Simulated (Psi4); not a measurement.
# C3H6O (propionaldehyde) at OMP2/cc-pVDZ (density fitting for correlation)

Aim: the vertical singlet–triplet gap of C3H6O (propionaldehyde) at OMP2/cc-pVDZ (density fitting for correlation), from 2 runs. 

The results are computed with Psi4 1.11.

### 1 The molecule

C3H6O has 10 atoms, charge 0, and is taken as a singlet. SMILES: `CCC=O`. The shape is that of a PBE0-D4/def2-TZVP optimisation. This is one conformer, not always the lowest.

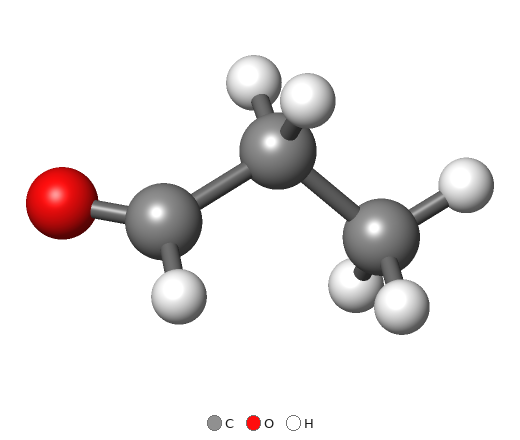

Viewed from a chosen angle; carbon grey, oxygen red, hydrogen white.

### 2 The energy at OMP2/cc-pVDZ (density fitting for correlation)

Contents of job.json:

```json
{
  "schema_name": "qcschema_input",
  "schema_version": 1,
  "molecule": {
    "schema_name": "qcschema_molecule",
    "schema_version": 2,
    "symbols": ["C", "C", "C", "O", "H", "H", "H", "H", "H", "H"],
    "geometry": [-1.33735918, 1.04182491, 1.38804163, 0.01887836, -1.15522737, 0.11207966, 1.70950294, -0.26108456, -1.97720155, 1.65702525, -1.01451837, -4.11480305, -2.44003327, 0.38410573, 3.00086619, 0.00487549, 2.45201413, 2.07881212, -2.6253965, 1.98132115, 0.07770554, -1.30007488, -2.54485638, -0.65184213, 1.22854875, -2.11518935, 1.4972678, 3.08407083, 1.23157231, -1.41090732],
    "molecular_charge": 0,
    "molecular_multiplicity": 1,
    "fix_symmetry": "c1",
    "fix_com": true,
    "fix_orientation": true
  },
  "driver": "energy",
  "model": {
    "method": "omp2",
    "basis": "cc-pVDZ"
  },
  "keywords": {
    "reference": "rhf",
    "puream": true,
    "e_convergence": 1e-09,
    "d_convergence": 1e-08,
    "scf_type": "pk",
    "num_frozen_docc": 4
  }
}
```

Started as:

```sh
$ psi4 --qcschema job.json -n 1 --memory 2200MB
```

stdout:

```text
[...]
  Running in c1 symmetry.
[...]
  Nuclear repulsion =  117.065189277501304
[...]
  Multiplicity = 1
[...]
  Nalpha       = 16
  Nbeta        = 16
[...]
    Number of basis functions: 86
[...]
   @RHF iter   1:  -191.84192221892971   -6.84318e-01   5.47240e-03 DIIS/ADIIS
[...]
   @RHF iter  13:  -191.96568785644291   -1.77920e-11   9.71557e-09 DIIS
[...]
    Orbital Energies [Eh]
    ---------------------
    Doubly Occupied:
       1A    -20.557439     2A    -11.332840     3A    -11.245015
       4A    -11.242615     5A     -1.397225     6A     -1.070068
       7A     -0.903668     8A     -0.789617     9A     -0.670487
      10A     -0.639396    11A     -0.613844    12A     -0.564115
      13A     -0.540202    14A     -0.514003    15A     -0.491134
      16A     -0.412911
[...]
  @RHF Final Energy:  -191.96568785644291
   => Energetics <=
    Nuclear Repulsion Energy =            117.0651892775013039
    One-Electron Energy =                -492.0925948812088109
    Two-Electron Energy =                 183.0617177472645949
    Total Energy =                       -191.9656878564429121
[...]
 Multipole Moments:
 ------------------------------------------------------------------------------------
     Multipole            Electronic (a.u.)      Nuclear  (a.u.)        Total (a.u.)
 ------------------------------------------------------------------------------------
 L = 1.  Multiply by 2.5417464519 to convert [e a0] to [Debye]
 Dipole X            :        -13.7043074           13.5543251           -0.1499822
 Dipole Y            :          9.2701815           -8.9741015            0.2960800
 Dipole Z            :         32.3567687          -31.1890038            1.1677649
 Magnitude           :                                                    1.2140152
[...]
	Warning: cc_lambda option is changed to TRUE
	For this residual convergence, default PCG convergence is:     1.00e-07
[...]
	DF-MP2 Total Energy (a.u.)         :  -192.56468629022902
[...]
	DF-MP2 Total Energy (a.u.)         :  -192.57271601850286
[...]
	DF-OMP2 Total Energy (a.u.)        :  -192.57271601850746
[...]
```

The result, in JSON:

```text
{
 "driver": "energy",
 "model": {
  "method": "omp2",
  "basis": "cc-pVDZ"
 },
 "success": true,
 "return_result": -192.57271601850746,
 "properties": {
  "calcinfo_nbasis": 86,
  "calcinfo_nmo": 86,
  "calcinfo_nalpha": 16,
  "calcinfo_nbeta": 16,
  "calcinfo_natom": 10,
  "nuclear_repulsion_energy": 117.0651892775013,
  "return_energy": -192.57271601850746,
  "scf_one_electron_energy": -492.0925948812088,
  "scf_two_electron_energy": 183.0617177472646,
  "scf_dipole_moment": [-0.14998223307407343, 0.29608003722742815, 1.1677649439786997],
  "scf_total_energy": -191.9656878564429,
  "scf_iterations": 13,
  "mp2_singles_energy": 0.0,
  "mp2_doubles_energy": -0.5989984337861096,
  "mp2_correlation_energy": -0.5989984337861074,
  "mp2_total_energy": -192.56468629022902
 }
}
```

Run time: 13 s. Hardware: 1 thread of Intel Xeon 6975P-C (Granite Rapids), shared host; peak memory 0.3 GiB.

### 3 The triplet at the same level

Contents of c3h6o.json:

```json
{
  "schema_name": "qcschema_input",
  "schema_version": 1,
  "molecule": {
    "schema_name": "qcschema_molecule",
    "schema_version": 2,
    "symbols": ["C", "C", "C", "O", "H", "H", "H", "H", "H", "H"],
    "geometry": [-1.33735918, 1.04182491, 1.38804163, 0.01887836, -1.15522737, 0.11207966, 1.70950294, -0.26108456, -1.97720155, 1.65702525, -1.01451837, -4.11480305, -2.44003327, 0.38410573, 3.00086619, 0.00487549, 2.45201413, 2.07881212, -2.6253965, 1.98132115, 0.07770554, -1.30007488, -2.54485638, -0.65184213, 1.22854875, -2.11518935, 1.4972678, 3.08407083, 1.23157231, -1.41090732],
    "molecular_charge": 0,
    "molecular_multiplicity": 3,
    "fix_symmetry": "c1",
    "fix_com": true,
    "fix_orientation": true
  },
  "driver": "energy",
  "model": {
    "method": "omp2",
    "basis": "cc-pVDZ"
  },
  "keywords": {
    "reference": "uhf",
    "puream": true,
    "e_convergence": 1e-09,
    "d_convergence": 1e-08,
    "scf_type": "pk",
    "num_frozen_docc": 4,
    "maxiter": 100
  }
}
```

Started as:

```sh
$ psi4 --qcschema c3h6o.json -n 1 --memory 2200MB
```

stdout:

```text
[...]
  Running in c1 symmetry.
[...]
  Nuclear repulsion =  117.065189277501304
[...]
  Multiplicity = 3
[...]
  Nalpha       = 17
  Nbeta        = 15
[...]
    Number of basis functions: 86
[...]
   @UHF iter   1:  -191.69904011299204   -5.41435e-01   4.70695e-03 DIIS/ADIIS
[...]
   @UHF iter  20:  -191.85562587515332   -8.46967e-12   9.30914e-09 DIIS
[...]
   @S^2 Observed:                2.016281060E+00
[...]
    Orbital Energies [Eh]
    ---------------------
    Alpha Occupied:
       1A    -20.648863     2A    -11.252783     3A    -11.246682
       4A    -11.227710     5A     -1.508734     6A     -1.064688
       7A     -0.910034     8A     -0.820313     9A     -0.739944
      10A     -0.693974    11A     -0.678840    12A     -0.609129
      13A     -0.558353    14A     -0.528465    15A     -0.501880
      16A     -0.473976    17A     -0.265575
    Alpha Virtual:
      18A      0.188873    19A      0.214777    20A      0.234375
      21A      0.255040    22A      0.271377    23A      0.278305
      24A      0.364379    25A      0.398523    26A      0.443043
[...]
  @UHF Final Energy:  -191.85562587515332
   => Energetics <=
    Nuclear Repulsion Energy =            117.0651892775013039
    One-Electron Energy =                -491.8935486752839097
    Two-Electron Energy =                 182.9727335226292837
    Total Energy =                       -191.8556258751533221
  UHF NO Occupations:
  HONO-2 :   15  A 1.9975624
  HONO-1 :   16  A 1.0000000
[...]
 Multipole Moments:
 ------------------------------------------------------------------------------------
     Multipole            Electronic (a.u.)      Nuclear  (a.u.)        Total (a.u.)
 ------------------------------------------------------------------------------------
 L = 1.  Multiply by 2.5417464519 to convert [e a0] to [Debye]
 Dipole X            :        -13.6125505           13.5543251           -0.0582254
 Dipole Y            :          9.1008106           -8.9741015            0.1267091
 Dipole Z            :         31.6891058          -31.1890038            0.5001020
 Magnitude           :                                                    0.5191796
[...]
	Warning: cc_lambda option is changed to TRUE
	For this residual convergence, default PCG convergence is:     1.00e-07
[...]
	DF-SCS-MP2 Total Energy (a.u.)     :  -192.39883746510475
	DF-SOS-MP2 Total Energy (a.u.)     :  -192.39603675205419
[...]
	DF-SCS-OMP2 Total Energy (a.u.)    :  -192.40759016317264
	DF-SOS-OMP2 Total Energy (a.u.)    :  -192.35874974798867
	DF-SCS(N)-OMP2 Total Energy (a.u.) :  -192.09470607132380
[...]
	DF-OMP2 Total Energy (a.u.)        :  -192.41828414875854
[...]
```

The result, in JSON:

```text
{
 "driver": "energy",
 "model": {
  "method": "omp2",
  "basis": "cc-pVDZ"
 },
 "success": true,
 "return_result": -192.41828414875854,
 "properties": {
  "calcinfo_nbasis": 86,
  "calcinfo_nmo": 86,
  "calcinfo_nalpha": 17,
  "calcinfo_nbeta": 15,
  "calcinfo_natom": 10,
  "nuclear_repulsion_energy": 117.0651892775013,
  "return_energy": -192.41828414875854,
  "scf_one_electron_energy": -491.8935486752839,
  "scf_two_electron_energy": 182.97273352262928,
  "scf_dipole_moment": [-0.0582254028221616, 0.1267091078120064, 0.5001020210094147],
  "scf_total_energy": -191.85562587515332,
  "scf_iterations": 20,
  "mp2_same_spin_correlation_energy": -0.13311234151342208,
  "mp2_opposite_spin_correlation_energy": -0.4157006745391362,
  "mp2_singles_energy": 0.0,
  "mp2_doubles_energy": -0.5488130160525583,
  "mp2_correlation_energy": -0.5488130160525486,
  "mp2_total_energy": -192.40443889120587
 }
}
```

It took 35 s on 1 thread of Intel Xeon 6975P-C (Granite Rapids), shared host; peak memory 0.3 GiB.

### 4 Summary of results

At OMP2/cc-pVDZ (density fitting for correlation), 4 core orbitals frozen:

| quantity | value |
| --- | --- |
| singlet: total energy | -192.57272 Eh |
| singlet: HOMO energy (Hartree–Fock orbitals) | -11.24 eV |
| singlet: LUMO energy (Hartree–Fock orbitals) | 4.00 eV |
| singlet: HOMO–LUMO gap (Hartree–Fock orbitals) | 15.24 eV |
| singlet: correlation energy (4 core orbitals frozen) | -607.0 mEh |
| triplet: total energy | -192.41828 Eh |
| triplet: HOMO energy (Hartree–Fock orbitals) (highest over α and β) | -7.23 eV |
| triplet: LUMO energy (Hartree–Fock orbitals) (lowest over α and β) | 2.05 eV |
| triplet: correlation energy (4 core orbitals frozen) | -562.7 mEh |
| triplet: ⟨S²⟩ of the reference determinant | 2.016 |
| vertical energy of the triplet above the singlet | 4.202 eV |

What this shows: At this shape the triplet lies 4.20 eV (97 kcal/mol) above the singlet.
